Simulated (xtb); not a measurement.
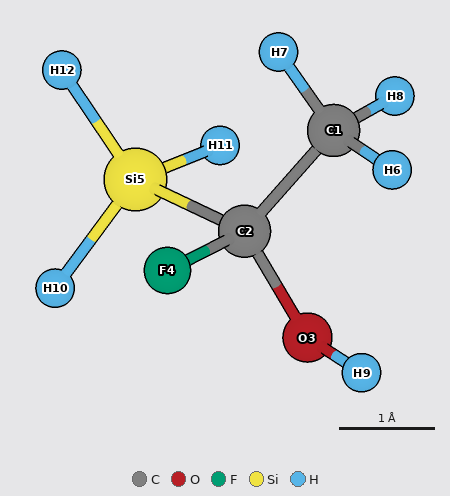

**Figure 1.** The structure as given in the input (ball-and-stick view, seen at a tilt; atoms are numbered from 1 in the order of the input). Bond lengths as drawn: C–C 1.52 Å, C–F 1.41 Å, C–H 1.09 Å, C–O 1.38 Å, C–Si 1.93 Å, H–O 0.97 Å and H–Si 1.46 Å.

## Run report: C2H7FOSi, energy and gradient calculation

- system: C2H7FOSi
- method: GFN-FF (xtb 6.7.1)

The geometry was optimised with GFN2-xTB.

Input (coord)
```
$coord
     -1.834470532742     -0.559699083592      1.862495171170  c
      0.064307380021      0.846124872301      0.226578162343  c
     -1.053862465181      2.529549595902     -1.427007785750  o
      1.580434649808      2.268937466054      1.901744782778  f
      2.251873239149     -1.205135041458     -1.849172601991  si
     -2.997181222701      0.770516930055      2.926429876595  h
     -0.839265166469     -1.769823002018      3.188024664027  h
     -3.045331444357     -1.706252615186      0.665089109562  h
     -2.126433218996      3.700688464377     -0.520184910326  h
      3.972752334540      0.520525061028     -3.130123455569  h
      0.593336208610     -2.541813918450     -3.607430480127  h
      3.579557019789     -2.957950508354     -0.172361919827  h
$end
```

Hardware: 1 thread of Arm Neoverse V2, 24 GiB of memory available, shared host.

Launch command:
```bash
xtb coord -c 0 --gfnff --grad | tee coord.out
```

Output
```
* xtb version 6.7.1
   ID    Z sym.   atoms
    1    6 c      1, 2
    2    8 o      3
    3    9 f      4
    4   14 si     5
    5    1 h      6-12

           -------------------------------------------------
          |                Calculation Setup                |
           -------------------------------------------------

          program call               : xtb coord -c 0 --gfnff --grad
          coordinate file            : coord
          omp threads                :                     1

          ==================== Thresholds ====================
          CN  :   150.00000
          rep :   500.00000
          disp:  2500.00000
          HB1 :   250.00000
          HB2 :   450.00000

          Pauling EN used:
          Z : 1  EN :  2.20
          Z : 6  EN :  2.55
          Z : 8  EN :  3.44
          Z : 9  EN :  3.98
          Z :14  EN :  1.90
          electric field strengths (au): 0.000

           -------------------------------------------------
          |           Force Field Initialization            |
           -------------------------------------------------

          distances ...
          ----------------------------------------
          generating topology and atomic info file ...
          pair mat ...
          computing topology distances matrix with Floyd-Warshall algo ...
          making topology EEQ charges ...
          #fragments for EEQ constrain: 1
          ----------------------------------------
          generating topology and atomic info file ...
          pair mat ...
          computing topology distances matrix with Floyd-Warshall algo ...
          making topology EEQ charges ...
          #fragments for EEQ constrain: 1
          rings ...
          # BATM   72
          # H in HB   7

  atom   neighbors  erfCN metchar sp-hybrid imet pi  qest     coordinates
    1  c       4    3.49   0.00         3    0    0  -0.064   -1.834471   -0.559699    1.862495
    2  c       4    3.48   0.00         3    0    0   0.195    0.064307    0.846125    0.226578
    3  o       2    1.94   0.00         3    0    0  -0.430   -1.053862    2.529550   -1.427008
    4  f       1    0.99   0.00         0    0    0  -0.313    1.580435    2.268937    1.901745
    5  si      4    3.47   0.06         3    0    0   0.081    2.251873   -1.205135   -1.849173
    6  h       1    0.97   0.00         0    0    0   0.065   -2.997181    0.770517    2.926430
    7  h       1    0.97   0.00         0    0    0   0.065   -0.839265   -1.769823    3.188025
    8  h       1    0.97   0.00         0    0    0   0.065   -3.045331   -1.706253    0.665089
    9  h       1    0.97   0.00         0    0    0   0.242   -2.126433    3.700688   -0.520185
   10  h       1    0.96   0.01         0    0    0   0.031    3.972752    0.520525   -3.130123
   11  h       1    0.96   0.01         0    0    0   0.031    0.593336   -2.541814   -3.607430
   12  h       1    0.96   0.01         0    0    0   0.031    3.579557   -2.957951   -0.172362

          #atoms :   12
          #bonds :   11
          #angl  :   19
          #tors  :   21
          #nmol  :   1
          #optfrag :   1
           -------------------------------------------------
          |                   G F N - F F                   |
          |          A general generic force-field          |
          |                  Version 1.0.3                  |
           -------------------------------------------------
          Number of HB bonds (bound hydrogen)     13
          Number of HB bonds (unbound hydrogen)   8
          Number of XB bonds                      0

 E+G (total)                   0 d,  0 h,  0 min,  0.000 sec
 distance/D3 list               ...        0 min,  0.000 sec (  1.182%)
 non bonded repulsion           ...        0 min,  0.000 sec (  6.530%)
 dCN                            ...        0 min,  0.000 sec (  7.869%)
 EEQ energy and q               ...        0 min,  0.000 sec ( 12.241%)
 D3                             ...        0 min,  0.000 sec ( 10.808%)
 EEQ gradient                   ...        0 min,  0.000 sec (  2.614%)
 bonds                          ...        0 min,  0.000 sec (  8.516%)
 bend and torsion               ...        0 min,  0.000 sec ( 15.474%)
 bonded ATM                     ...        0 min,  0.000 sec (  5.017%)
 HB/XB (incl list setup)        ...        0 min,  0.000 sec ( 22.070%)

         :::::::::::::::::::::::::::::::::::::::::::::::::::::
         ::                     SUMMARY                     ::
         :::::::::::::::::::::::::::::::::::::::::::::::::::::
         :: total energy              -1.469613843448 Eh    ::
         :: gradient norm              0.070762018797 Eh/a0 ::
         ::.................................................::
         :: bond energy               -1.479298373135 Eh    ::
         :: angle energy               0.019644360527 Eh    ::
         :: torsion energy             0.000038037232 Eh    ::
         :: repulsion energy           0.083595652424 Eh    ::
         :: electrostat energy        -0.087880301834 Eh    ::
         :: dispersion energy         -0.005168130966 Eh    ::
         :: HB energy                  0.000000000000 Eh    ::
         :: XB energy                  0.000000000000 Eh    ::
         :: bonded atm energy         -0.000545087697 Eh    ::
         :: external energy            0.000000000000 Eh    ::
         :: add. restraining           0.000000000000 Eh    ::
         :: total charge               0.000000000000 e     ::
         :::::::::::::::::::::::::::::::::::::::::::::::::::::

           -------------------------------------------------
          |                Property Printout                |
           -------------------------------------------------

molecular dipole:
                 x           y           z       tot (Debye)
 q only:       -0.393      -0.983      -0.132       2.711

           -------------------------------------------------
          | TOTAL ENERGY               -1.469613843448 Eh   |
          | GRADIENT NORM               0.070762018797 Eh/α |
           -------------------------------------------------
########################################################################
[WARNING] Runtime exception occurred
-1- gfnff_setup: Could not read topology file.
########################################################################

------------------------------------------------------------------------
------------------------------------------------------------------------
 total:
 *  cpu-time:     0 d,  0 h,  0 min,  0.002 sec
 * ratio c/w:     1.000 speedup
 SCF:
 *  cpu-time:     0 d,  0 h,  0 min,  0.000 sec
 * ratio c/w:     0.996 speedup
```

Standard error
```
normal termination of xtb
```

Results in brief

| quantity | value |
| --- | --- |
| outcome | converged |
| total energy | −1.469614 hartree |
| dispersion energy | −0.005168 hartree |
| largest force | 2.714 eV/Å |
| dipole moment | 2.71 D |
| peak memory | 0.071 GiB |
